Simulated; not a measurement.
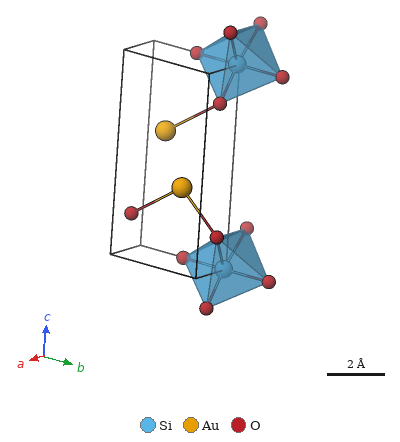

**Figure 1.** The input geometry (polyhedral view of the cell of the calculation, set on other vectors, seen slightly off an axis; polyhedra are completed across the faces of the cell).

## Au2SiO3: geometry relaxation (part 1 of 3)

The run: geometry relaxation of Au2SiO3 (6 atoms in the cell). Method and program: DFT, PBEsol, plane waves, PAW, no spin polarisation.

The structure was built on a prototype by a generator; it need not be a known phase.

Input
```yaml
crystal:
  lattice:
    - [-1.3787548073, 1.7149308337, 6.9621806152]
    - [1.4668180747, -1.6217952644, 6.9576137734]
    - [1.3326222144, 1.5831918908, -6.9403067943]
  atoms:
    - { symbol: Si, position: [-0.01991031, 0.0182488807, -0.0014404681] }
    - { symbol: Au, position: [0.6641488857, 0.6862621382, -0.0398789275] }
    - { symbol: Au, position: [0.3066357572, 0.3140622538, 0.0114110441] }
    - { symbol: O, position: [0.5103380207, 0.0236211276, 0.533974258] }
    - { symbol: O, position: [0.0733085234, 0.5971421596, 0.4791819043] }
    - { symbol: O, position: [0.925902138, 0.355985927, 0.4652647749] }
kpoints:
  mp_grid: { grid: [8, 8, 8] }
hamiltonian:
  xc: pbesol
scf:
  occupations: { method: fermi_dirac, width: 0.05 }
relax:
  f_tol: 0.01
  cell: {}
  max_steps: 120
```

Hardware: 2 threads of Arm Neoverse N1, 60 GiB of memory available, shared host.

Run as:
```bash
dft run input.yaml --threads 2 --pin off --max-ram 2211MiB --backend cpu --events-out ev --progress --plain --runs-dir out
```

What the program printed
```
basis.fft_grid_basis auto: the FFT boxes are laid along the combinations [[1, 0, 1], [0, 1, 1], [0, 0, 1]] of the cell's own vectors, 3.299, 2.800 and 7.242 Å long. The dense box has 24×20×50 points. Along the cell's own vectors, as sized, it would have 50×50×50, 5.21 times as many. basis.fft_grid_basis: typed keeps the cell's own vectors: state it where this run's energies or levels are differenced outside the engine with another run's, or held beside a run that keeps those vectors.
Engine: dft, aarch64-unknown-linux-gnu
Pseudopotentials: kind: paw
Pseudopotential: Si, paw, valence charge 4, recommended cutoff 420 eV (normal), Si.paw
Pseudopotential: Au, paw, valence charge 19, recommended cutoff 420 eV (normal), Au.paw
Pseudopotential: O, paw, valence charge 6, recommended cutoff 420 eV (normal), O.paw
Functional definition: PBEsol
  exchange = pbesol_x
  correlation = pbesol_c
Crystal: 6 atoms, lattice volume = 64.242 Å³
Basis set: ecut = 420 eV, 1257 PW (Γ), FFT grids on a1+a3, a2+a3, a3, exchange–correlation on 48×40×100 points (8 copies of the dense FFT grid, shifted against one another)
Bands: 36, of which v1, the nominal top of the filled ones, is band 30 counted from 1 (29 counted from 0)
Symmetry: 1 space group operations
Space group: P1 (ITA 1), of the structure as read, at distance tolerance 4.0e-5 Å
k-points: 260 of 512 (time reversal used)
Non-local potential: Si, projectors of the file, l = 0: 2, l = 1: 2, l = 2: 2
Non-local potential: Au, projectors of the file, l = 0: 3, l = 1: 2, l = 2: 2, l = 3: 1
Non-local potential: O, projectors of the file, l = 0: 2, l = 1: 2, l = 2: 1
PAW form: soft (Blöchl's): semilocal exchange-correlation on the pseudo side does not see the compensation charge
PAW frozen core: Si, regenerated for the run's functional, and the local potential with it (the file was generated under x = pbe(κ = 0.804, μ = 0.2195149727645171), c = pbe(β = 0.06672455060314922))
PAW frozen core: Au, regenerated for the run's functional, and the local potential with it (the file was generated under x = pbe(κ = 0.804, μ = 0.2195149727645171), c = pbe(β = 0.06672455060314922))
PAW frozen core: O, regenerated for the run's functional, and the local potential with it (the file was generated under x = pbe(κ = 0.804, μ = 0.2195149727645171), c = pbe(β = 0.06672455060314922))
PAW one-centre angular grid: Si, 110 points (default); XC on 64 Gauss nodes
PAW one-centre angular grid: Au, 590 points (default); XC on 64 Gauss nodes
PAW one-centre angular grid: O, 110 points (default); XC on 64 Gauss nodes
Initial density: superposition of atomic densities (neutral atoms: chi_scale 0, normalization atom), corrected by the library's trained network
Initial wavefunctions: pseudopotential atomic-orbital guess
Functional: x = pbesol(κ = 0.804, μ = 0.12345679012345678), c = pbesol(β = 0.046)
SCF iter   1: F=—  HF=-28316.763237 eV  |F-HF|=—  |Δ(HF+E_count)|=         —  Δρ=1.97e-2  dr2=1.64e-1  ethr=1.77e-3  ⟨swp⟩=6.2  Hψ=39714  notcnv=0  defer=3
preconditioner: auto → Kerker (q_TF=auto, 2.697 Å⁻¹)  [metal: Δε(μ)=0.034 eV  Ē_g=12.602 eV  σ=0.050 eV  W_gap=0.17  n_scr=20 (ndim 8)  ℏωp=30.7 eV  f_vac=0.000  D(μ)=0.54/eV (n_scr^D=2)]
SCF iter   2: F=—  HF=-28316.724367 eV  |F-HF|=—  |Δ(HF+E_count)|=   3.89e-2  Δρ=8.79e-3  dr2=3.57e-2  ethr=2.73e-4  ⟨swp⟩=2.0  Hψ=12619  notcnv=0  defer=295
SCF iter   3: F=—  HF=-28316.714312 eV  |F-HF|=—  |Δ(HF+E_count)|=   1.01e-2  Δρ=1.39e-3  dr2=1.65e-3  ethr=5.94e-5  ⟨swp⟩=2.1  Hψ=15277  notcnv=0  defer=295
SCF iter   4: F=—  HF=-28316.714150 eV  |F-HF|=—  |Δ(HF+E_count)|=   1.62e-4  Δρ=3.89e-4  dr2=2.95e-4  ethr=2.75e-6  ⟨swp⟩=1.0  Hψ=9075  notcnv=0  defer=295
SCF iter   5: F=—  HF=-28316.714116 eV  |F-HF|=—  |Δ(HF+E_count)|=   3.38e-5  Δρ=1.67e-4  dr2=7.44e-5  ethr=4.92e-7  ⟨swp⟩=2.2  Hψ=14204  notcnv=0  defer=295
SCF iter   6: F=—  HF=-28316.714095 eV  |F-HF|=—  |Δ(HF+E_count)|=   2.13e-5  Δρ=5.39e-5  dr2=1.12e-5  ethr=1.24e-7  ⟨swp⟩=1.3  Hψ=9441  notcnv=0  defer=295
SCF iter   7: F=—  HF=-28316.714093 eV  |F-HF|=—  |Δ(HF+E_count)|=   2.31e-6  Δρ=2.38e-5  dr2=8.95e-7  ethr=1.86e-8  ⟨swp⟩=2.6  Hψ=13692  notcnv=0  defer=295
SCF iter   8: F=-28316.714093 eV  HF=-28316.714093 eV  |F-HF|=2.72e-8  |Δ(HF+E_count)|=   3.60e-8  Δρ=7.24e-6  dr2=4.88e-8  ethr=1.67e-10  ⟨swp⟩=3.0  Hψ=36906  notcnv=0
SCF 1 converged in 8 iterations: F = -28316.714093 eV  dr2 = 4.88e-8
  greatest PAW one-centre occupation: 1.001 electrons in one spin orbital (limit 2), on the Au atom at site 1 (counted from 0), in its partial waves of l = 0
relax step   1: F+E_penalty+E_count = -28316.71409265 eV  Δ(F+E_penalty+E_count) = +0.000e0 eV  max|allowed force component| = 4.369e0 eV/Å  Δτ_max = 0.0000 Å  P = +13.693 GPa  Ω = 64.242 Å³  (8 SCF iters, dr2 threshold 1.00e-7 eV, accepted)
Crystal: 6 atoms, lattice volume = 69.595 Å³
Basis set: ecut = 420 eV, 1369 PW (Γ), FFT grids on a1+a3, a2+a3, a3, exchange–correlation on 48×40×100 points (8 copies of the dense FFT grid, shifted against one another)
Initial density: handed on by an earlier stage of this run
Initial wavefunctions: those handed on with the density
iter 1 solved again at ethr=5.13e-4 eV; its pass at ethr=3.10e-3 eV (dr2=3.08e-1 eV) is discarded
SCF iter   1: F=—  HF=-28317.340874 eV  |F-HF|=—  |Δ(HF+E_count)|=         —  Δρ=2.83e-2  dr2=3.11e-1  ethr=5.13e-4  ⟨swp⟩=1.5  Hψ=48826  notcnv=0
preconditioner: auto → Kerker (q_TF=auto, 2.662 Å⁻¹)  [metal: Δε(μ)=0.048 eV  Ē_g=11.976 eV  σ=0.050 eV  W_gap=0.24  n_scr=22 (ndim 8)  ℏωp=29.5 eV  f_vac=0.000  D(μ)=1.30/eV (n_scr^D=4)]
SCF iter   2: F=—  HF=-28317.304149 eV  |F-HF|=—  |Δ(HF+E_count)|=   3.67e-2  Δρ=1.54e-2  dr2=1.02e-1  ethr=5.13e-4  ⟨swp⟩=2.0  Hψ=10575  notcnv=0
SCF iter   3: F=—  HF=-28317.287621 eV  |F-HF|=—  |Δ(HF+E_count)|=   1.65e-2  Δρ=1.89e-3  dr2=7.54e-3  ethr=1.71e-4  ⟨swp⟩=3.0  Hψ=15788  notcnv=0
SCF iter   4: F=—  HF=-28317.286421 eV  |F-HF|=—  |Δ(HF+E_count)|=   1.20e-3  Δρ=6.63e-4  dr2=1.63e-3  ethr=1.26e-5  ⟨swp⟩=1.0  Hψ=10488  notcnv=0
SCF iter   5: F=—  HF=-28317.286141 eV  |F-HF|=—  |Δ(HF+E_count)|=   2.80e-4  Δρ=3.22e-4  dr2=3.54e-4  ethr=2.72e-6  ⟨swp⟩=1.0  Hψ=9281  notcnv=0
SCF iter   6: F=—  HF=-28317.286113 eV  |F-HF|=—  |Δ(HF+E_count)|=   2.88e-5  Δρ=1.31e-4  dr2=3.54e-5  ethr=5.90e-7  ⟨swp⟩=1.9  Hψ=10440  notcnv=0
SCF iter   7: F=—  HF=-28317.286107 eV  |F-HF|=—  |Δ(HF+E_count)|=   5.74e-6  Δρ=5.34e-5  dr2=2.93e-6  ethr=5.90e-8  ⟨swp⟩=2.0  Hψ=14197  notcnv=0
SCF iter   8: F=-28317.286107 eV  HF=-28317.286107 eV  |F-HF|=4.00e-8  |Δ(HF+E_count)|=   2.65e-7  Δρ=1.37e-5  dr2=1.56e-7  ethr=1.00e-9  ⟨swp⟩=4.1  Hψ=31606  notcnv=0
SCF 2 converged in 8 iterations: F = -28317.286107 eV  dr2 = 1.56e-7
[... from here on the iterations of each SCF are left out, up to the last one ...]
relax step   2: F+E_penalty+E_count = -28317.28610665 eV  Δ(F+E_penalty+E_count) = -5.720e-1 eV  max|allowed force component| = 2.773e0 eV/Å  Δτ_max = 0.1900 Å  P = -5.262 GPa  Ω = 69.595 Å³  energy of the carried Pulay correction = -2.003e-2 eV  (8 SCF iters, dr2 threshold 6.00e-7 eV, accepted)
Crystal: 6 atoms, lattice volume = 67.852 Å³
Basis set: ecut = 420 eV, 1321 PW (Γ), FFT grids on a1+a3, a2+a3, a3, exchange–correlation on 48×40×100 points (8 copies of the dense FFT grid, shifted against one another)
preconditioner: auto → Kerker (q_TF=auto, 2.673 Å⁻¹)  [metal: Δε(μ)=0.003 eV  Ē_g=12.219 eV  σ=0.050 eV  W_gap=0.01  n_scr=22 (ndim 8)  ℏωp=29.9 eV  f_vac=0.000  D(μ)=0.93/eV (n_scr^D=2)]
SCF 3 converged in 7 iterations: F = -28317.570542 eV  dr2 = 1.70e-7
relax step   3: F+E_penalty+E_count = -28317.57054241 eV  Δ(F+E_penalty+E_count) = -2.844e-1 eV  max|allowed force component| = 1.452e0 eV/Å  Δτ_max = 0.0487 Å  P = -2.832 GPa  Ω = 67.852 Å³  energy of the carried Pulay correction = -1.368e-2 eV  (7 SCF iters, dr2 threshold 6.00e-7 eV, accepted)
Crystal: 6 atoms, lattice volume = 66.746 Å³
Basis set: ecut = 420 eV, 1309 PW (Γ), FFT grids on a1+a3, a2+a3, a3, exchange–correlation on 48×40×100 points (8 copies of the dense FFT grid, shifted against one another)
preconditioner: auto → Kerker (q_TF=auto, 2.680 Å⁻¹)  [metal: Δε(μ)=0.020 eV  Ē_g=12.468 eV  σ=0.050 eV  W_gap=0.10  n_scr=22 (ndim 8)  ℏωp=30.1 eV  f_vac=0.000  D(μ)=0.87/eV (n_scr^D=2)]
SCF 4 converged in 7 iterations: F = -28317.918806 eV  dr2 = 5.87e-7
relax step   4: F+E_penalty+E_count = -28317.91880555 eV  Δ(F+E_penalty+E_count) = -3.483e-1 eV  max|allowed force component| = 2.827e-1 eV/Å  Δτ_max = 0.2000 Å  P = +0.623 GPa  Ω = 66.746 Å³  energy of the carried Pulay correction = -9.570e-3 eV  (7 SCF iters, dr2 threshold 6.00e-7 eV, accepted)
Crystal: 6 atoms, lattice volume = 67.061 Å³
Basis set: ecut = 420 eV, 1319 PW (Γ), FFT grids on a1+a3, a2+a3, a3, exchange–correlation on 48×40×100 points (8 copies of the dense FFT grid, shifted against one another)
preconditioner: auto → Kerker (q_TF=auto, 2.678 Å⁻¹)  [metal: Δε(μ)=0.008 eV  Ē_g=12.482 eV  σ=0.050 eV  W_gap=0.04  n_scr=20 (ndim 8)  ℏωp=30.1 eV  f_vac=0.000  D(μ)=0.86/eV (n_scr^D=2)]
SCF 5 converged in 7 iterations: F = -28317.956019 eV  dr2 = 1.89e-7
relax step   5: F+E_penalty+E_count = -28317.95601941 eV  Δ(F+E_penalty+E_count) = -3.721e-2 eV  max|allowed force component| = 3.672e-1 eV/Å  Δτ_max = 0.1624 Å  P = +1.169 GPa  Ω = 67.061 Å³  energy of the carried Pulay correction = -1.075e-2 eV  (7 SCF iters, dr2 threshold 6.00e-7 eV, accepted)
Crystal: 6 atoms, lattice volume = 67.748 Å³
Basis set: ecut = 420 eV, 1337 PW (Γ), FFT grids on a1+a3, a2+a3, a3, exchange–correlation on 48×40×100 points (8 copies of the dense FFT grid, shifted against one another)
preconditioner: auto → Kerker (q_TF=auto, 2.674 Å⁻¹)  [metal: Δε(μ)=0.023 eV  Ē_g=12.451 eV  σ=0.050 eV  W_gap=0.11  n_scr=20 (ndim 8)  ℏωp=29.9 eV  f_vac=0.000  D(μ)=0.87/eV (n_scr^D=2)]
SCF 6 converged in 7 iterations: F = -28317.982578 eV  dr2 = 1.29e-7
relax step   6: F+E_penalty+E_count = -28317.98257824 eV  Δ(F+E_penalty+E_count) = -2.656e-2 eV  max|allowed force component| = 8.103e-2 eV/Å  Δτ_max = 0.0843 Å  P = -0.245 GPa  Ω = 67.748 Å³  energy of the carried Pulay correction = -1.330e-2 eV  (7 SCF iters, dr2 threshold 6.00e-7 eV, accepted)
Crystal: 6 atoms, lattice volume = 67.509 Å³
Basis set: ecut = 420 eV, 1323 PW (Γ), FFT grids on a1+a3, a2+a3, a3, exchange–correlation on 48×40×100 points (8 copies of the dense FFT grid, shifted against one another)
preconditioner: auto → Kerker (q_TF=auto, 2.675 Å⁻¹)  [metal: Δε(μ)=0.004 eV  Ē_g=12.448 eV  σ=0.050 eV  W_gap=0.02  n_scr=20 (ndim 8)  ℏωp=30.0 eV  f_vac=0.000  D(μ)=0.87/eV (n_scr^D=2)]
SCF 7 converged in 7 iterations: F = -28317.989672 eV  dr2 = 6.47e-8
relax step   7: F+E_penalty+E_count = -28317.98967241 eV  Δ(F+E_penalty+E_count) = -7.094e-3 eV  max|allowed force component| = 5.296e-2 eV/Å  Δτ_max = 0.0425 Å  P = +0.076 GPa  Ω = 67.509 Å³  energy of the carried Pulay correction = -1.241e-2 eV  (7 SCF iters, dr2 threshold 6.00e-7 eV, accepted)
Crystal: 6 atoms, lattice volume = 67.586 Å³
Basis set: ecut = 420 eV, 1317 PW (Γ), FFT grids on a1+a3, a2+a3, a3, exchange–correlation on 48×40×100 points (8 copies of the dense FFT grid, shifted against one another)
preconditioner: auto → Kerker (q_TF=auto, 2.675 Å⁻¹)  [metal: Δε(μ)=0.007 eV  Ē_g=12.448 eV  σ=0.050 eV  W_gap=0.04  n_scr=20 (ndim 8)  ℏωp=30.0 eV  f_vac=0.000  D(μ)=0.87/eV (n_scr^D=2)]
SCF 8 converged in 6 iterations: F = -28317.991028 eV  dr2 = 6.01e-8
relax step   8: F+E_penalty+E_count = -28317.99102758 eV  Δ(F+E_penalty+E_count) = -1.355e-3 eV  max|allowed force component| = 6.089e-3 eV/Å  Δτ_max = 0.0110 Å  P = +0.069 GPa  Ω = 67.586 Å³  energy of the carried Pulay correction = -1.270e-2 eV  (6 SCF iters, dr2 threshold 6.00e-7 eV, accepted)
Crystal: 6 atoms, lattice volume = 67.618 Å³
preconditioner: auto → Kerker (q_TF=auto, 2.674 Å⁻¹)  [metal: Δε(μ)=0.008 eV  Ē_g=12.443 eV  σ=0.050 eV  W_gap=0.04  n_scr=20 (ndim 8)  ℏωp=30.0 eV  f_vac=0.000  D(μ)=0.87/eV (n_scr^D=2)]
SCF 9 converged in 6 iterations: F = -28317.990926 eV  dr2 = 1.00e-9
relax step   9: F+E_penalty+E_count = -28317.99092647 eV  Δ(F+E_penalty+E_count) = +1.011e-4 eV  max|allowed force component| = 2.035e-3 eV/Å  Δτ_max = 0.0006 Å  P = -0.015 GPa  Ω = 67.618 Å³  energy of the carried Pulay correction = -1.282e-2 eV  (6 SCF iters, dr2 threshold 4.63e-8 eV, accepted)
Initial wavefunctions: pseudopotential atomic-orbital guess (no wavefunctions were taken with the density)
preconditioner: auto → Kerker (q_TF=auto, 2.674 Å⁻¹)  [metal: Δε(μ)=0.008 eV  Ē_g=12.444 eV  σ=0.050 eV  W_gap=0.04  n_scr=20 (ndim 8)  ℏωp=30.0 eV  f_vac=0.000  D(μ)=0.87/eV (n_scr^D=2)]
SCF 10 converged in 7 iterations: F = -28318.030204 eV  dr2 = 5.50e-11
relax step  10: F+E_penalty+E_count = -28318.03020442 eV  Δ(F+E_penalty+E_count) = -3.928e-2 eV  max|allowed force component| = 1.282e-2 eV/Å  Δτ_max = 0.0000 Å  P = +0.801 GPa  Ω = 67.618 Å³  stress off target by 1.90e0 GPa  SCF on the basis re-selected at this cell (its energy is not comparable with the rows above)  (7 SCF iters)
basis re-selected at this cell: Δ(F+E_penalty+E_count) = -3.928e-2 eV, ΔP = +0.816 GPa vs the last step (what re-selecting the basis moved, of the pressure what is left beyond the Pulay correction that the steps carried, after the strain that the cell walked since its last selection, with what the two solves' SCF thresholds leave and, on support functions, any second-order correction that the steps lacked; it is no measure of the basis error at this ecutwfc). This SCF's stress stands 1.90e0 GPa from its target on what of the cell is left free (relax.cell.stress_tol is 5.00e-2 GPa) and its largest allowed force component is 1.28e-2 eV/Å (relax.f_tol is 1.00e-2 eV/Å): not within both, so this SCF does not close the relaxation
Crystal: 6 atoms, lattice volume = 67.987 Å³
Basis set: ecut = 420 eV, 1339 PW (Γ), FFT grids on a1+a3, a2+a3, a3, exchange–correlation on 48×40×100 points (8 copies of the dense FFT grid, shifted against one another)
preconditioner: auto → Kerker (q_TF=auto, 2.672 Å⁻¹)  [metal: Δε(μ)=0.021 eV  Ē_g=12.410 eV  σ=0.050 eV  W_gap=0.10  n_scr=20 (ndim 8)  ℏωp=29.9 eV  f_vac=0.000  D(μ)=0.87/eV (n_scr^D=2)]
SCF 11 converged in 6 iterations: F = -28318.038482 eV  dr2 = 4.27e-7
relax step  11: F+E_penalty+E_count = -28318.03848150 eV  Δ(F+E_penalty+E_count) = -8.277e-3 eV  max|allowed force component| = 5.815e-3 eV/Å  Δτ_max = 0.0353 Å  P = +0.087 GPa  Ω = 67.987 Å³  energy of the carried Pulay correction = -1.482e-3 eV  (6 SCF iters, dr2 threshold 6.00e-7 eV, accepted)
Crystal: 6 atoms, lattice volume = 68.083 Å³
Basis set: ecut = 420 eV, 1345 PW (Γ), FFT grids on a1+a3, a2+a3, a3, exchange–correlation on 48×40×100 points (8 copies of the dense FFT grid, shifted against one another)
preconditioner: auto → Kerker (q_TF=auto, 2.671 Å⁻¹)  [metal: Δε(μ)=0.001 eV  Ē_g=12.399 eV  σ=0.050 eV  W_gap=0.01  n_scr=20 (ndim 8)  ℏωp=29.9 eV  f_vac=0.000  D(μ)=0.88/eV (n_scr^D=2)]
SCF 12 converged in 6 iterations: F = -28318.039090 eV  dr2 = 1.18e-7
relax step  12: F+E_penalty+E_count = -28318.03908954 eV  Δ(F+E_penalty+E_count) = -6.080e-4 eV  max|allowed force component| = 1.125e-2 eV/Å  Δτ_max = 0.0184 Å  P = -0.093 GPa  Ω = 68.083 Å³  energy of the carried Pulay correction = -1.890e-3 eV  (6 SCF iters, dr2 threshold 4.31e-7 eV, accepted)
Crystal: 6 atoms, lattice volume = 68.044 Å³
Basis set: ecut = 420 eV, 1343 PW (Γ), FFT grids on a1+a3, a2+a3, a3, exchange–correlation on 48×40×100 points (8 copies of the dense FFT grid, shifted against one another)
preconditioner: auto → Kerker (q_TF=auto, 2.672 Å⁻¹)  [metal: Δε(μ)=0.022 eV  Ē_g=12.408 eV  σ=0.050 eV  W_gap=0.11  n_scr=20 (ndim 8)  ℏωp=29.9 eV  f_vac=0.000  D(μ)=0.88/eV (n_scr^D=2)]
SCF 13 converged in 6 iterations: F = -28318.039309 eV  dr2 = 1.13e-9
relax step  13: F+E_penalty+E_count = -28318.03930899 eV  Δ(F+E_penalty+E_count) = -2.195e-4 eV  max|allowed force component| = 7.383e-4 eV/Å  Δτ_max = 0.0007 Å  P = +0.007 GPa  Ω = 68.044 Å³  energy of the carried Pulay correction = -1.726e-3 eV  (6 SCF iters, dr2 threshold 1.85e-7 eV, accepted)
SCF 14 converged in 6 iterations: F = -28318.043448 eV  dr2 = 5.94e-12
relax step  14: F+E_penalty+E_count = -28318.04344766 eV  Δ(F+E_penalty+E_count) = -4.139e-3 eV  max|allowed force component| = 1.231e-3 eV/Å  Δτ_max = 0.0000 Å  P = +0.063 GPa  Ω = 68.044 Å³  stress off target by 3.23e-1 GPa  SCF on the basis re-selected at this cell (its energy is not comparable with the rows above)  (6 SCF iters)
basis re-selected at this cell: Δ(F+E_penalty+E_count) = -4.139e-3 eV, ΔP = +0.056 GPa vs the last step (what re-selecting the basis moved, of the pressure what is left beyond the Pulay correction that the steps carried, after the strain that the cell walked since its last selection, with what the two solves' SCF thresholds leave and, on support functions, any second-order correction that the steps lacked; it is no measure of the basis error at this ecutwfc). This SCF's stress stands 3.23e-1 GPa from its target on what of the cell is left free (relax.cell.stress_tol is 5.00e-2 GPa) and its largest allowed force component is 1.23e-3 eV/Å (relax.f_tol is 1.00e-2 eV/Å): not within both, so this SCF does not close the relaxation
Crystal: 6 atoms, lattice volume = 68.078 Å³
Basis set: ecut = 420 eV, 1341 PW (Γ), FFT grids on a1+a3, a2+a3, a3, exchange–correlation on 48×40×100 points (8 copies of the dense FFT grid, shifted against one another)
preconditioner: auto → Kerker (q_TF=auto, 2.671 Å⁻¹)  [metal: Δε(μ)=0.022 eV  Ē_g=12.404 eV  σ=0.050 eV  W_gap=0.11  n_scr=20 (ndim 8)  ℏωp=29.9 eV  f_vac=0.000  D(μ)=0.88/eV (n_scr^D=2)]
SCF 15 converged in 6 iterations: F = -28318.043957 eV  dr2 = 1.25e-8
relax step  15: F+E_penalty+E_count = -28318.04395740 eV  Δ(F+E_penalty+E_count) = -5.097e-4 eV  max|allowed force component| = 1.117e-3 eV/Å  Δτ_max = 0.0121 Å  P = +0.004 GPa  Ω = 68.078 Å³  energy of the carried Pulay correction = -1.377e-4 eV  (6 SCF iters, dr2 threshold 2.61e-7 eV, accepted)
preconditioner: auto → Kerker (q_TF=auto, 2.671 Å⁻¹)  [metal: Δε(μ)=0.014 eV  Ē_g=12.399 eV  σ=0.050 eV  W_gap=0.07  n_scr=20 (ndim 8)  ℏωp=29.9 eV  f_vac=0.000  D(μ)=0.88/eV (n_scr^D=2)]
SCF 16 converged in 6 iterations: F = -28318.044182 eV  dr2 = 4.78e-11
relax step  16: F+E_penalty+E_count = -28318.04418228 eV  Δ(F+E_penalty+E_count) = -2.249e-4 eV  max|allowed force component| = 1.056e-3 eV/Å  Δτ_max = 0.0000 Å  P = +0.006 GPa  Ω = 68.078 Å³  stress off target by 8.81e-2 GPa  SCF on the basis re-selected at this cell (its energy is not comparable with the rows above)  (6 SCF iters)
basis re-selected at this cell: Δ(F+E_penalty+E_count) = -2.249e-4 eV, ΔP = +0.003 GPa vs the last step (what re-selecting the basis moved, of the pressure what is left beyond the Pulay correction that the steps carried, after the strain that the cell walked since its last selection, with what the two solves' SCF thresholds leave and, on support functions, any second-order correction that the steps lacked; it is no measure of the basis error at this ecutwfc). This SCF's stress stands 8.81e-2 GPa from its target on what of the cell is left free (relax.cell.stress_tol is 5.00e-2 GPa) and its largest allowed force component is 1.06e-3 eV/Å (relax.f_tol is 1.00e-2 eV/Å): not within both, so this SCF does not close the relaxation
Crystal: 6 atoms, lattice volume = 68.081 Å³
SCF 17 converged in 6 iterations: F = -28318.044250 eV  dr2 = 4.83e-10
```

Time and hardware: the PBEsol relaxation behind this (6 atoms in its input) took 12 min (wall time) on 2 threads of Arm Neoverse N1. The machine was shared, so the time is rough. The program was a development build.
